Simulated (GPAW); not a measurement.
# Mean inner potential of ZrN from a slab

ZrN, cubic, space group Fm3̄m (No. 225), a = 4.585 Å. An unrelaxed 9.2 Å thick slab with its faces normal to [001] was run with PBE in GPAW. The curves are averages over planes parallel to the faces: above, the electron density less that of free spherical atoms; below, what this does to the electrostatic potential. Grey lines mark the atomic planes; the vacuum lies on both sides.

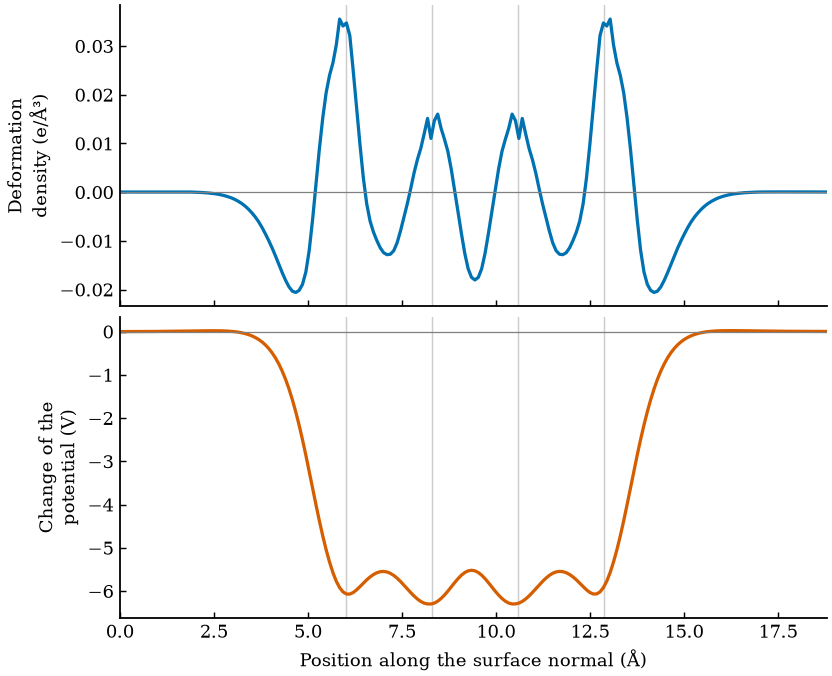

Averaged over the slab the potential changes by −5.72 V. Superposed free atoms alone have a mean inner potential of 27.71 V, so the slab comes to 21.99 V. The inner potential measures how far the electron clouds reach out, and bonding draws them in. An electron wave that passes through is shifted in phase by this potential, which is how electron holography measures it.

Unless a measurement is named, the values are calculated.

Measured cost of the runs behind these results (GPAW, PBE, ZrN, cutoff 550 eV), all on 4 MPI ranks of Arm Neoverse N1, shared host:

| run | atoms | k-mesh | wall time |
| --- | --- | --- | --- |
| SCF and density | 2 | 7×7×7 | 10 s |
| slab of the crystal | – | 4×4×1 | 2.7 min |
